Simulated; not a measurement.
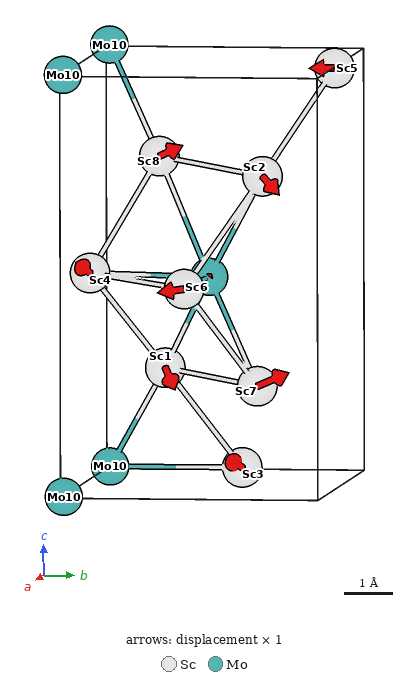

This is a relaxation of a crystal of Sc$_{4}$Mo (a generated structure, set up in P1) (coarse preliminary run). The starting structure is drawn; red arrows show the displacements (the part carried along by the change of the cell is left out), at their true length.

The picture is a ball-and-stick view of the cell of the calculation, seen slightly off an axis.

All numbers below come from DFT PBE, scalar-relativistic, plane waves, PAW.

The input:
```yaml
crystal:
  lattice:
    - [3.2359847366, -3.1944472452, 3.2395742276]
    - [3.1617952748, 3.1183590903, -3.2414729207]
    - [-0.0779868479, 6.2533948348, 6.4216356476]
  atoms:
    - { symbol: Sc, position: [0.2473390373, 0.2722275318, 0.2567553363] }
    - { symbol: Sc, position: [0.7818892497, 0.7479697534, 0.7513464486] }
    - { symbol: Sc, position: [1.02307718, 0.5298458419, 1.0057354463] }
    - { symbol: Sc, position: [0.4884380327, 0.024188512, 0.497138586] }
    - { symbol: Sc, position: [0.4675600729, 0.9720460125, -0.0134627816] }
    - { symbol: Sc, position: [0.9880940138, 0.479551367, 0.4974817238] }
    - { symbol: Sc, position: [0.726033758, 0.7161864001, 0.2496925445] }
    - { symbol: Sc, position: [0.2711027274, 0.2549763295, 0.7598106208] }
    - { symbol: Mo, position: [0.501281258, 0.4893450746, 0.4915557978] }
    - { symbol: Mo, position: [0.0051846702, 0.0136631772, 0.0039462774] }
basis:
  ecutwfc: 420
kpoints:
  mp_grid: { grid: [4, 4, 4] }
hamiltonian:
  xc: pbe
scf:
  occupations: { method: gaussian, width: 0.2 }
  lower_state_search: "off"
output:
  forces: true
  stress: true
  eigenvalues: true
relax:
  adjacent_minimum: "off"
  f_tol: 0.025
  max_steps: 60
  cell: { stress_tol: 0.25 }
```

Command:
```bash
dft run input.yaml --threads 1 --pin off --max-ram 2560MiB --backend cpu --events-out ev --progress --plain --runs-dir out
```

Q: Atoms of which element are displaced furthest, and by how much?

A: Scandium: up to 0.90 Å, against 0.10 Å for molybdenum.

Q: Describe the change and its energy.

A: The energy falls by 4.069 eV per cell of the calculation in 7 accepted moves (8 points after the start). The largest force component goes from 1.1 to 0.0083 eV/Å. The pressure goes from 0.46 to −0.01 GPa. At 1 point the geometry stayed and the basis and grid were re-selected for the new cell (energy shift of 3.0 meV per cell of the calculation at most each time). The largest move relative to the cell is that of Sc7, 0.90 Å along [2 3 1]. By element the largest moves are Sc 0.90 Å, Mo 0.10 Å. The volume changes by −8.4 %, with a 5.583 → 5.369 Å (−3.8 %), b 5.498 → 5.369 Å (−2.4 %), c 8.964 → 8.610 Å (−3.9 %), α 91.8° → 88.2°, β 89.3° → 91.8°, γ 109.5° → 106.6°. Among the contacts that change: Sc1–Sc3 4.660 → 3.122 Å, Sc6–Sc7 4.481 → 3.121 Å, Sc4–Sc7 4.591 → 3.317 Å, Sc2–Sc4 4.368 → 3.119 Å. New near contacts form: Sc1–Sc3 (4.66 → 3.12 Å), Sc2–Sc4 (4.37 → 3.12 Å), Sc2–Sc6 (4.49 → 3.32 Å), Sc3–Sc8 (4.53 → 3.32 Å). The space group (tolerance 0.01 Å) goes from P1 (No. 1) to I222 (No. 23).

Cost: the PBE cell relaxation behind this (10 atoms in its input) took 6.9 min of wall time on one thread of Intel Xeon Platinum 8488C (Sapphire Rapids), with a peak memory of 0.82 GiB. The host was shared, and the program was a development build.
